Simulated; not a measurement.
## Nudged elastic band, with input and output: SnH2Cl2O

- system: SnH2Cl2O
- method: RHF/def2-SVP

It belongs to a series of runs on one base structure; here: band between the two ends. Figures and captions count atoms from 1; the log counts them from 0 in places.

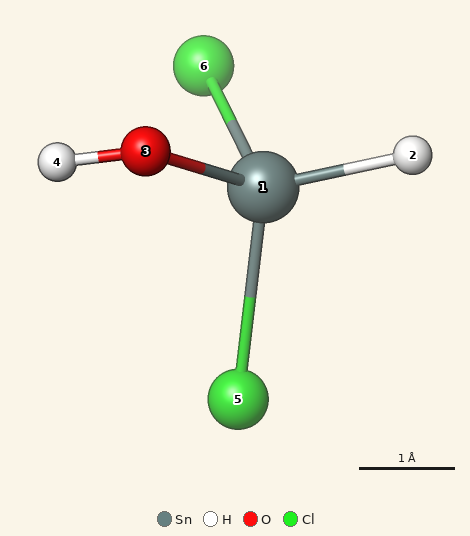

The structure as given in the input (ball-and-stick view, seen at a tilt; atoms are numbered from 1 in the order of the input). Sticks mark near contacts. Bond lengths as drawn: Cl–Sn 2.33 Å, H–O 0.95 Å, H–Sn 1.68 Å and O–Sn 1.94 Å.

Input file:
```yaml
crystal:
  periodic: [false, false, false]
  atoms:
    - { symbol: Sn, position_ang: [0.185491, -0.08749, 0.486608] }
    - { symbol: H, position_ang: [-0.253677, 0.106187, 2.099207] }
    - { symbol: O, position_ang: [2.10567, -0.307425, 0.349392] }
    - { symbol: H, position_ang: [2.497877, -0.457837, -0.49829] }
    - { symbol: Cl, position_ang: [-0.43359, 1.74694, -0.815992] }
    - { symbol: Cl, position_ang: [-0.83197, -1.952475, -0.480725] }
basis:
  gaussian: { orbitals: def2-SVP }
hamiltonian:
  xc: hf
neb:
  order_check: false
  images: 9
  f_tol: 0.03
  max_iterations: 60
  final_atoms:
    - { symbol: Sn, position_ang: [-0.7753735, 0.55242398, 0.72048837] }
    - { symbol: H, position_ang: [1.53117354, -1.16350553, 0.75053839] }
    - { symbol: O, position_ang: [1.5236689, -0.22173397, 0.88840907] }
    - { symbol: H, position_ang: [2.00868672, 0.16038705, 0.16380312] }
    - { symbol: Cl, position_ang: [0.08572047, 1.46533365, -1.36690419] }
    - { symbol: Cl, position_ang: [-1.10407513, -1.74500518, -0.01613476] }
  initial_path:
    images:
      - { positions_ang: [[0.185491, -0.08749, 0.486608], [-0.253677, 0.106187, 2.099207], [2.10567, -0.307425, 0.349392], [2.497877, -0.457837, -0.49829], [-0.43359, 1.74694, -0.815992], [-0.83197, -1.952475, -0.480725]] }
      - { positions_ang: [[0.1482437, -0.07147022, 0.38851655], [0.01316967, 0.08757863, 2.00068589], [2.09692955, -0.24190925, 0.40684794], [2.47636335, -0.55200062, -0.29336685], [-0.57776834, 1.78590454, -0.81722969], [-0.88713692, -1.96020307, -0.54525384]] }
      - { positions_ang: [[0.1109964, -0.05545045, 0.2904251], [0.28001634, 0.06897026, 1.90216477], [2.08818909, -0.17639351, 0.46430389], [2.45484969, -0.64616425, -0.08844369], [-0.72194669, 1.82486908, -0.81846739], [-0.94230385, -1.96793114, -0.60978267]] }
      - { positions_ang: [[0.07374911, -0.03943067, 0.19233364], [0.54686302, 0.0503619, 1.80364366], [2.07944864, -0.11087776, 0.52175983], [2.43333604, -0.74032787, 0.11647946], [-0.86612503, 1.86383361, -0.81970508], [-0.99747077, -1.97565921, -0.67431151]] }
      - { positions_ang: [[0.03650181, -0.02341089, 0.09424219], [0.81370969, 0.03175353, 1.70512254], [2.07070819, -0.04536202, 0.57921577], [2.41182239, -0.8344915, 0.32140262], [-1.01030338, 1.90279815, -0.82094277], [-1.05263769, -1.98338727, -0.73884035]] }
      - { positions_ang: [[-0.00074549, -0.00739112, -0.00384926], [1.08055636, 0.01314516, 1.60660143], [2.06196774, 0.02015373, 0.63667171], [2.39030873, -0.92865512, 0.52632577], [-1.15448172, 1.94176269, -0.82218047], [-1.10780462, -1.99111534, -0.80336919]] }
      - { positions_ang: [[-0.15567109, 0.1045719, 0.14101827], [1.1706798, -0.22218498, 1.43538882], [1.95430797, -0.02822381, 0.68701918], [2.31398433, -0.71084669, 0.45382124], [-0.90644128, 1.84647688, -0.93112521], [-1.10705872, -1.94189331, -0.6459223]] }
      - { positions_ang: [[-0.3105967, 0.21653492, 0.28588579], [1.26080323, -0.45751512, 1.26417621], [1.8466482, -0.07660135, 0.73736666], [2.23765993, -0.49303825, 0.38131671], [-0.65840084, 1.75119108, -1.04006996], [-1.10631282, -1.89267128, -0.48847542]] }
      - { positions_ang: [[-0.4655223, 0.32849794, 0.43075332], [1.35092667, -0.69284525, 1.09296361], [1.73898843, -0.12497889, 0.78771413], [2.16133553, -0.27522982, 0.30881218], [-0.41036041, 1.65590527, -1.1490147], [-1.10556693, -1.84344924, -0.33102853]] }
      - { positions_ang: [[-0.6204479, 0.44046096, 0.57562084], [1.44105011, -0.92817539, 0.921751], [1.63132866, -0.17335643, 0.8380616], [2.08501113, -0.05742138, 0.23630765], [-0.16231997, 1.56061946, -1.25795945], [-1.10482103, -1.79422721, -0.17358164]] }
      - { positions_ang: [[-0.7753735, 0.55242398, 0.72048837], [1.53117354, -1.16350553, 0.75053839], [1.5236689, -0.22173397, 0.88840907], [2.00868672, 0.16038705, 0.16380312], [0.08572047, 1.46533365, -1.36690419], [-1.10407513, -1.74500518, -0.01613476]] }
```

Hardware: 1 thread of Arm Neoverse V2, 24 GiB of memory available, shared host.

Run as:
```bash
dft run input.yaml --threads 1 --pin off --max-ram 2048MiB --backend cpu --events-out ev --progress --plain --runs-dir out
```

Output:
```
Engine: dft, aarch64-unknown-linux-gnu
Functional definition: HF
  exchange = exact_x
  correlation = 0
954 factors; integrals over basis functions are off by at most 3.2e-4 eV
mean field evaluation 1: about -32871.5518 eV, gradient 3.7e1 eV
mean field evaluation 2: about -32871.5585 eV, gradient 3.7e1 eV
mean field evaluation 4: about -32874.6233 eV, gradient 2.4e0 eV
mean field evaluation 8: about -32874.6460 eV, gradient 2.0e-4 eV
mean field -32874.64595403 eV, -1208.1209555751 hartree, gradient 1.4e-5 eV, S^2 0.000000; 0 other end points of the search recorded, 0 dependent functions left out
the calculation of the forces begins
reference -32874.64595403 eV, -1208.1209555751 hartree; 33, 33 occupied and 53, 53 virtual orbitals, 954 factors
960 factors; integrals over basis functions are off by at most 1.2e-3 eV
mean field evaluation 16: about -32875.6866 eV, gradient 7.8e-1 eV
mean field -32875.68969273 eV, -1208.1593122651 hartree, gradient 2.2e-5 eV, S^2 0.000000; 0 other end points of the search recorded, 0 dependent functions left out
[... from here on the field's lines of each further geometry are left out, up to the last ...]
NEB iter   1: max|band force component| = 3.846e1 eV/Å  barrier→ = 8.6515 eV  barrier← = 9.6953 eV  Δτ_max = 0.1980 Å  (331 SCF iters)
NEB iter   2: max|band force component| = 1.884e1 eV/Å  barrier→ = 3.9733 eV  barrier← = 5.0170 eV  Δτ_max = 0.2000 Å  (301 SCF iters)
NEB iter   3: max|band force component| = 8.098e0 eV/Å  barrier→ = 2.6608 eV  barrier← = 3.7045 eV  Δτ_max = 0.1905 Å  (286 SCF iters)
NEB iter   4: max|band force component| = 3.002e0 eV/Å  barrier→ = 2.1457 eV  barrier← = 3.1894 eV  Δτ_max = 0.1913 Å  (280 SCF iters)
NEB iter   5: max|band force component| = 2.975e0 eV/Å  barrier→ = 2.3732 eV  barrier← = 3.4170 eV  Δτ_max = 0.0999 Å  (262 SCF iters)
NEB iter   6: max|band force component| = 1.260e0 eV/Å  barrier→ = 2.2465 eV  barrier← = 3.2902 eV  Δτ_max = 0.1961 Å  (250 SCF iters)
NEB iter   7: max|band force component| = 6.432e-1 eV/Å  barrier→ = 2.6816 eV  barrier← = 3.7254 eV  Δτ_max = 0.1937 Å  (258 SCF iters)
NEB iter   8: max|band force component| = 8.994e-1 eV/Å  barrier→ = 2.8711 eV  barrier← = 3.9148 eV  Δτ_max = 0.1000 Å  (256 SCF iters)
NEB iter   9: max|band force component| = 5.382e-1 eV/Å  barrier→ = 2.7541 eV  barrier← = 3.7978 eV  Δτ_max = 0.0978 Å  (249 SCF iters)
NEB iter  10: max|band force component| = 8.585e-1 eV/Å  barrier→ = 2.7683 eV  barrier← = 3.8120 eV  CI = image 4  Δτ_max = 0.0888 Å  (246 SCF iters)
NEB iter  11: max|band force component| = 1.574e-1 eV/Å  barrier→ = 2.7914 eV  barrier← = 3.8352 eV  CI = image 4  Δτ_max = 0.0180 Å  (253 SCF iters)
NEB iter  12: max|band force component| = 1.168e-1 eV/Å  barrier→ = 2.7893 eV  barrier← = 3.8330 eV  CI = image 4  Δτ_max = 0.0320 Å  (253 SCF iters)
NEB iter  13: max|band force component| = 6.596e-2 eV/Å  barrier→ = 2.7862 eV  barrier← = 3.8300 eV  CI = image 4  Δτ_max = 0.0378 Å  (252 SCF iters)
NEB iter  14: max|band force component| = 6.035e-2 eV/Å  barrier→ = 2.7839 eV  barrier← = 3.8276 eV  CI = image 4  Δτ_max = 0.0374 Å  (260 SCF iters)
NEB iter  15: max|band force component| = 3.329e-2 eV/Å  barrier→ = 2.7827 eV  barrier← = 3.8264 eV  CI = image 4  Δτ_max = 0.0334 Å  (228 SCF iters)
the calculation of the forces begins
reference -32875.65630387 eV, -1208.1580852469 hartree; 33, 33 occupied and 53, 53 virtual orbitals, 959 factors
954 factors; integrals over basis functions are off by at most 1.1e-3 eV
mean field evaluation 1216: about -32870.1674 eV, gradient 3.0e1 eV
mean field -32871.86379478 eV, -1208.0187131085 hartree, gradient 1.7e-5 eV, S^2 0.000000; 1 other end points of the search recorded, 0 dependent functions left out
the calculation of the forces begins
reference -32871.86379478 eV, -1208.0187131085 hartree; 33, 33 occupied and 53, 53 virtual orbitals, 954 factors
NEB iter  16: max|band force component| = 1.530e-2 eV/Å  barrier→ = 2.7822 eV  barrier← = 3.8259 eV  CI = image 4  Δτ_max = 0.0000 Å  (540 SCF iters)
```

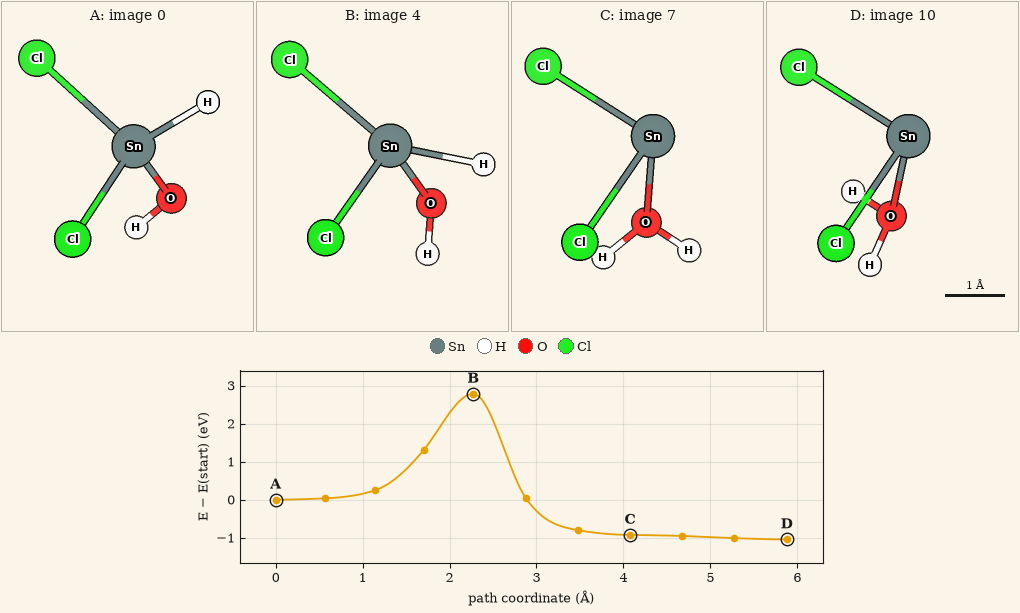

Images of the last band (counted from 0; ball-and-stick, seen at an oblique angle) above the energy along the path; the line is a cubic interpolation that uses the forces. The highest image is number 4, 2.782 eV above the start and 3.826 eV above the end (the climbing image); the end lies 1.044 eV below the start. The path is 5.88 Å long. The band converged in 16 iterations.

```
Total energy: -32871.86379478 eV, -1208.0187131085 hartree
Atom 0 at    -0.231317     0.024342     0.408921 Å, force     0.005776     0.004939     0.003254 eV/Å
Atom 1 at     0.955371    -0.094593     1.734991 Å, force     0.004053     0.002329    -0.003023 eV/Å
Atom 2 at     1.842653    -0.115388     0.547380 Å, force    -0.016362    -0.015247    -0.001280 eV/Å
Atom 3 at     2.536045    -0.679713     0.220364 Å, force     0.007710     0.009808     0.002830 eV/Å
Atom 4 at    -0.828106     1.783774    -1.023034 Å, force     0.000296    -0.000081    -0.000179 eV/Å
Atom 5 at    -1.004844    -1.870522    -0.748422 Å, force    -0.001473    -0.001748    -0.001602 eV/Å
Dipole moment:     0.203808    -0.157805     0.499406 e Å
this run last wrote the band of iteration 16 to [file]
```

The last band as extended XYZ (Å, eV, eV/Å):
```
6
Properties=species:S:1:pos:R:3:forces:R:3 image=0 energy=-32874.64595
Sn    0.1855   -0.0875    0.4866    0.0013  -0.0074  -0.0062
H    -0.2537    0.1062    2.0992   -0.0003   0.0017  -0.0020
O     2.1057   -0.3074    0.3494    0.0064  -0.0070  -0.0017
H     2.4979   -0.4578   -0.4983   -0.0043   0.0047   0.0061
Cl   -0.4336    1.7469   -0.8160   -0.0043   0.0041  -0.0002
Cl   -0.8320   -1.9525   -0.4807    0.0011   0.0039   0.0041
6
Properties=species:S:1:pos:R:3:forces:R:3 image=1 energy=-32874.61007
Sn    0.1911   -0.0186    0.4361    0.0094   0.0020   0.0183
H    -0.1714    0.0912    2.0765   -0.0813   0.0254   0.0086
O     2.1138   -0.0938    0.1978    0.0163  -0.0170   0.0238
H     2.5060   -0.8174   -0.2671   -0.0167   0.0004  -0.0906
Cl   -0.6254    1.8069   -0.7573    0.0280   0.0066   0.0158
Cl   -0.7443   -1.9204   -0.5458    0.0444  -0.0173   0.0241
6
Properties=species:S:1:pos:R:3:forces:R:3 image=2 energy=-32874.40401
Sn    0.1411   -0.0236    0.3621    0.2530  -0.0231   0.0030
H     0.1462    0.0048    2.0416   -0.6794   0.0846   0.1735
O     2.0617   -0.0285    0.1086    0.1937   0.0828  -0.4470
H     2.5685   -0.8236    0.0908    0.0181  -0.1266  -0.0918
Cl   -0.7300    1.7746   -0.8316    0.0828   0.0103   0.2077
Cl   -0.9178   -1.8558   -0.6314    0.1319  -0.0279   0.1546
6
Properties=species:S:1:pos:R:3:forces:R:3 image=3 energy=-32873.33281
Sn   -0.0092   -0.0116    0.3610    1.1212  -0.1893  -0.2105
H     0.5554   -0.0336    1.9392   -1.9543   0.3066   1.0190
O     1.9476   -0.0757    0.3685    0.5378   0.2157  -0.9654
H     2.5632   -0.7416    0.1311    0.1599  -0.2615  -0.5337
Cl   -0.7921    1.7590   -0.9552    0.0885  -0.1491   0.4155
Cl   -0.9951   -1.8486   -0.7044    0.0468   0.0777   0.2752
6
Properties=species:S:1:pos:R:3:forces:R:3 image=4 energy=-32871.86379
Sn   -0.2313    0.0243    0.4089    0.0058   0.0049   0.0033
H     0.9554   -0.0946    1.7350    0.0041   0.0023  -0.0030
O     1.8427   -0.1154    0.5474   -0.0164  -0.0152  -0.0013
H     2.5360   -0.6797    0.2204    0.0077   0.0098   0.0028
Cl   -0.8281    1.7838   -1.0230    0.0003  -0.0001  -0.0002
Cl   -1.0048   -1.8705   -0.7484   -0.0015  -0.0017  -0.0016
6
Properties=species:S:1:pos:R:3:forces:R:3 image=5 energy=-32874.59317
Sn   -0.5305    0.0517    0.4769   -1.8662   0.2396   0.3961
H     1.3728   -0.1928    1.5554    2.5921  -0.5092  -1.1115
O     1.7663   -0.0730    0.6583   -0.4870   0.2236   0.7015
H     2.4625   -0.6566    0.3450   -0.4925   0.0262   0.8729
Cl   -0.8351    1.8194   -1.0695    0.0968   0.2012  -0.4919
Cl   -0.9663   -1.9008   -0.8258    0.1569  -0.1814  -0.3671
6
Properties=species:S:1:pos:R:3:forces:R:3 image=6 energy=-32875.44564
Sn   -0.8143    0.1299    0.5477   -0.2341   0.0410   0.0556
H     1.7942   -0.2240    1.6359    0.3183  -0.0430   0.0761
O     1.6495   -0.1047    0.7083   -0.1061  -0.0085   0.0524
H     2.2678   -0.6589    0.2450   -0.1440   0.0302  -0.0661
Cl   -0.7180    1.7793   -1.1977    0.0718  -0.0300  -0.0734
Cl   -0.9094   -1.8738   -0.7990    0.0941   0.0104  -0.0445
6
Properties=species:S:1:pos:R:3:forces:R:3 image=7 energy=-32875.57207
Sn   -0.8973    0.2576    0.5952   -0.0089   0.0033   0.0017
H     1.9784   -0.3702    1.5809    0.0102  -0.0053  -0.0021
O     1.5318   -0.1132    0.7852   -0.0058  -0.0003   0.0073
H     1.8650   -0.6584    0.0808   -0.0260   0.0079  -0.0131
Cl   -0.4367    1.7514   -1.2378    0.0131  -0.0066   0.0011
Cl   -0.7714   -1.8193   -0.6642    0.0175   0.0011   0.0052
6
Properties=species:S:1:pos:R:3:forces:R:3 image=8 energy=-32875.59907
Sn   -0.8757    0.3723    0.6384   -0.0026  -0.0012   0.0017
H     1.8759   -0.7363    1.4515   -0.0163  -0.0389  -0.0124
O     1.5244   -0.1152    0.8269   -0.0020   0.0073   0.0102
H     1.8800   -0.3443   -0.0251    0.0073   0.0574  -0.0132
Cl   -0.1748    1.6591   -1.2841    0.0210  -0.0178  -0.0044
Cl   -0.9600   -1.7878   -0.4674   -0.0074  -0.0068   0.0181
6
Properties=species:S:1:pos:R:3:forces:R:3 image=9 energy=-32875.65630
Sn   -0.8315    0.4656    0.6916   -0.0005   0.0022   0.0004
H     1.7449   -1.0345    1.1448   -0.0226  -0.0354  -0.0392
O     1.5265   -0.1553    0.8610   -0.0030   0.0014   0.0108
H     1.9102   -0.0377   -0.0023    0.0076   0.0590   0.0113
Cl    0.0063    1.5677   -1.3064    0.0208  -0.0190  -0.0061
Cl   -1.0866   -1.7579   -0.2485   -0.0023  -0.0082   0.0228
6
Properties=species:S:1:pos:R:3:forces:R:3 image=10 energy=-32875.68969
Sn   -0.7754    0.5524    0.7205   -0.0021   0.0020   0.0017
H     1.5312   -1.1635    0.7505   -0.0014   0.0013  -0.0017
O     1.5237   -0.2217    0.8884    0.0014  -0.0028  -0.0018
H     2.0087    0.1604    0.1638    0.0018   0.0008   0.0033
Cl    0.0857    1.4653   -1.3669    0.0035   0.0099  -0.0062
Cl   -1.1041   -1.7450   -0.0161   -0.0032  -0.0113   0.0046
```

Summary:

```tsv
quantity	value
outcome	converged
highest image above the start	2.782 eV
highest image above the end	3.826 eV
wall time	4.1 min
peak memory	0.19 GiB
```

Notes:

Whether the highest image is a saddle point, and of what order, was not checked.
